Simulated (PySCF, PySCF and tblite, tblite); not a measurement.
# C₅H₉O₃S−: a path driven as pyramidal inversion, and NMR exchange, part 2 of 2

PySCF and tblite. Atoms count from 0.

### 8 Shieldings, end: PBE0/pcSseg-1

What the job is given:

```
{"job": {"kind": "nmr", "xc": "PBE0", "basis": "pcSseg-1", "pop": false}, "charge": -1, "multiplicity": 1}
C      2.364346    -0.279805    -0.334334
S      1.513451     0.772965     0.979162
O      2.332279     1.983787     1.006259
O      1.604900    -0.062279     2.175643
C     -0.116641     1.155675     0.631016
C     -0.930066    -0.083051     0.589255
C     -1.157927    -0.886571    -0.728318
O     -2.578275    -0.766209    -0.595353
C     -2.463526     0.081796     0.552659
H      3.376125    -0.455088     0.004128
H      1.817113    -1.209208    -0.425189
H      2.357355     0.274117    -1.264487
H     -0.112783     1.724538    -0.297170
H     -0.596842    -0.726712     1.404892
H     -0.798680    -0.384680    -1.634766
H     -0.840899    -1.935726    -0.741720
H     -3.029792    -0.308821     1.404394
H     -2.792826     1.102401     0.331823
```

The log of the run:

```text
coarse grid: 15896 points
cycle   1  E = -818.6485494667  dE =  1.881e+00  |g| = 1.263e+00  |ddm| = 4.027e+00
cycle   2  E = -818.1198548918  dE =  5.287e-01  |g| = 2.121e+00  |ddm| = 3.459e+00
cycle   3  E = -818.9368070698  dE = -8.170e-01  |g| = 2.407e-01  |ddm| = 2.439e+00
cycle   4  E = -818.9496503767  dE = -1.284e-02  |g| = 7.924e-02  |ddm| = 3.463e-01
cycle   5  E = -818.9509302545  dE = -1.280e-03  |g| = 2.778e-02  |ddm| = 9.664e-02
cycle   6  E = -818.9510944669  dE = -1.642e-04  |g| = 6.072e-03  |ddm| = 3.359e-02
cycle   7  E = -818.9511020426  dE = -7.576e-06  |g| = 1.432e-03  |ddm| = 6.972e-03
final grid: 149760 points
cycle   8  E = -819.0405725618  dE = -2.726e-05  |g| = 1.573e-02  |ddm| = 3.649e-02
cycle   9  E = -819.0405015388  dE =  7.102e-05  |g| = 2.472e-02  |ddm| = 3.297e-02
cycle  10  E = -819.0406206066  dE = -1.191e-04  |g| = 2.179e-03  |ddm| = 2.147e-02
cycle  11  E = -819.0406215025  dE = -8.959e-07  |g| = 3.162e-04  |ddm| = 2.034e-03
cycle  12  E = -819.0406215195  dE = -1.704e-08  |g| = 1.469e-04  |ddm| = 3.909e-04
cycle  13  E = -819.0406215234  dE = -3.833e-09  |g| = 4.294e-05  |ddm| = 1.658e-04
cycle  14  E = -819.0406215238  dE = -3.820e-10  |g| = 1.006e-05  |ddm| = 5.680e-05
converged SCF energy = -819.0406215238

GIAO shielding tensors (ppm)
atom      isotropic    diamagn.    paramagn.     s11        s22        s33       span
  0 C      133.816     256.389    -122.573    103.605    113.111    184.732     81.126
  1 S      164.597    1048.777    -884.180     41.393    210.938    241.460    200.067
  2 O      120.652     398.802    -278.150     88.517    111.939    161.498     72.981
  3 O      132.627     403.102    -270.475     89.405    107.150    201.325    111.919
  4 C      119.752     258.046    -138.295     81.747    115.841    161.666     79.919
  5 C      144.532     244.705    -100.173    115.566    153.117    164.914     49.348
  6 C       95.004     250.891    -155.887     60.094     82.785    142.132     82.038
  7 O      333.367     400.187     -66.819    277.814    356.395    365.893     88.079
  8 C       99.902     250.411    -150.509     63.833     82.262    153.612     89.779
  9 H       29.477      30.084      -0.607     26.919     27.599     33.912      6.993
 10 H       30.267      34.259      -3.993     27.799     30.153     32.848      5.049
 11 H       30.325      32.843      -2.519     28.020     28.940     34.014      5.994
 12 H       29.816      34.702      -4.885     26.057     30.154     33.238      7.181
 13 H       27.738      32.615      -4.877     23.930     28.922     30.364      6.434
 14 H       27.864      32.992      -5.128     24.197     27.693     31.703      7.505
 15 H       26.721      32.412      -5.690     23.616     27.376     29.172      5.556
 16 H       26.914      30.393      -3.479     24.213     25.934     30.594      6.382
 17 H       27.383      31.141      -3.758     24.248     27.532     30.369      6.120
```

Wall time 56 s (1 thread of Arm Neoverse N1, shared host); peak memory 0.95 GiB.

This run: HOMO -0.90 eV, LUMO 4.90 eV.

### 9 Kinetics and line shapes

What the job is given:

```
{"job": {"smiles": "CS(=O)(=O)[CH-]C1COC1", "charge": -1, "mult": 1, "motion": "inversion", "what": "anion", "atoms": [4], "drives": [{"terms": [["t", [12, 1, 5, 4], 0.3333333333333333], ["t", [1, 5, 12, 4], 0.3333333333333333], ["t", [5, 12, 1, 4], 0.3333333333333333]], "neg": true, "n": 8}], "study": "path", "level": {"kind": "nmr", "xc": "PBE0", "basis": "pcSseg-1"}, "fields": [270, 500, 900], "first": 2, "seed": 617, "kind": "path"}, "charge": -1, "multiplicity": 1}
C      2.804111    -0.158038     0.079842
S      1.416601     0.799873     0.855759
O      1.958375     2.158893     0.949435
O      1.225566     0.101842     2.135725
C      0.161328     0.646209    -0.317183
C     -0.864563    -0.329052     0.127060
C     -1.808759    -0.904585    -0.951084
O     -2.969069    -0.565062    -0.187224
C     -2.191566     0.118355     0.805734
H      3.654742    -0.147794     0.750081
H      2.449711    -1.168026    -0.080381
H      3.041178     0.321528    -0.860314
H     -0.225597     1.644650    -0.502568
H     -0.372236    -1.112350     0.705530
H     -1.779286    -0.358541    -1.900509
H     -1.751338    -1.981327    -1.147733
H     -2.389475    -0.259278     1.813047
H     -2.368480     1.199020     0.776591
```

The log of the run:

```text
stationary points (kcal/mol above the start)
  n  kind          group   xTB      DFT    lowest mode
  0  minimum      C1       0.00     0.00      18.0
  1  saddle       C1       1.89    -2.42    -352.5
  2  minimum      C1      -2.66    -0.10      65.8

GFN2-xTB energies: T/K, barrier G, reaction G (kcal/mol), k forward, k back (1/s)
 150.00     1.54    -2.37   1.77e+10   6.21e+06
 200.00     1.63    -2.31   6.96e+10   2.11e+08
 250.00     1.71    -2.24   1.65e+11   1.82e+09
 298.15     1.80    -2.18   2.96e+11   7.47e+09
 350.00     1.90    -2.12   4.72e+11   2.25e+10
 400.00     2.01    -2.06   6.67e+11   5.02e+10
 500.00     2.23    -1.94    1.1e+12   1.57e+11

PBE0/pcSseg-1 + D3(BJ) energies: T/K, barrier G, reaction G (kcal/mol), k forward, k back (1/s)
 150.00    -2.77     0.19   3.37e+16   6.42e+16
 200.00    -2.68     0.26   3.57e+15   6.83e+15
 250.00    -2.60     0.32   9.69e+14   1.85e+15
 298.15    -2.51     0.38   4.28e+14   8.17e+14
 350.00    -2.41     0.45   2.32e+14   4.41e+14
 400.00    -2.30     0.51   1.51e+14   2.86e+14
 500.00    -2.08     0.62   8.45e+13   1.58e+14
```

Barriers by level (kcal/mol; entropies in cal/(mol K)). Zero-point and thermal terms come from xTB in every row. ΔG‡ leaves symmetry out; the rate counts one path; effective ΔG‡, where given, is the barrier that would give that rate by Eyring's equation alone:

| level | ΔE‡ | with zero-point | ΔH‡ | ΔS‡ | ΔG‡ (298 K) | ΔE of reaction | k at 298 K (1/s) | effective ΔG‡ |
| --- | --- | --- | --- | --- | --- | --- | --- | --- |
| GFN2-xTB | 1.89 | 1.36 | 1.11 | -2.3 | 1.80 | -2.66 | 3e+11 | 1.80 |
| PBE0/pcSseg-1 + D3(BJ) | -2.42 | -2.95 | -3.20 | -2.3 | -2.51 | -0.10 | – | – |

Where the barrier is not positive, the rates in the log have no meaning.

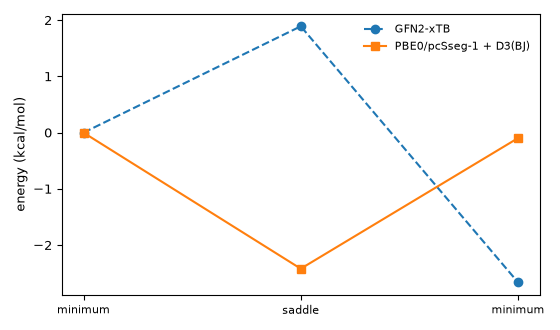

The xTB stationary points, at both levels.

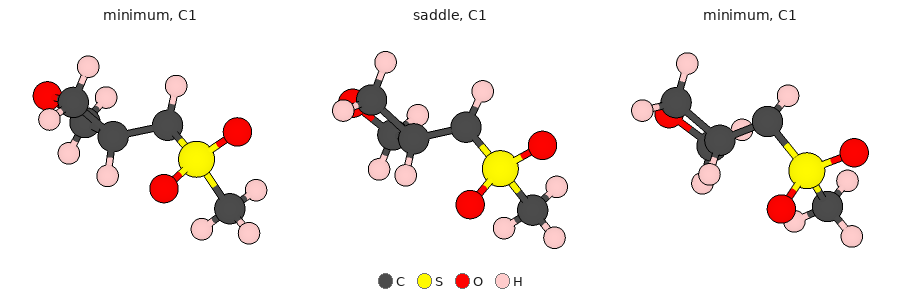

The stationary points in order.

### 10 Outcome

The summary covers parts 1 to 2.

| quantity | value |
| --- | --- |
| barrier (GFN2-xTB) | ΔE‡ 1.9 kcal/mol |
| xTB's saddle at PBE0/pcSseg-1 + D3(BJ) | -2.4 kcal/mol from the start, -3.0 with zero-point energy |

**Reading.** On the xTB geometries PBE0/pcSseg-1 + D3(BJ) finds no proper saddle: the saddle lies below the start, so these points are not stationary on its surface, or the level is too crude. No rate or coalescence follows from it.
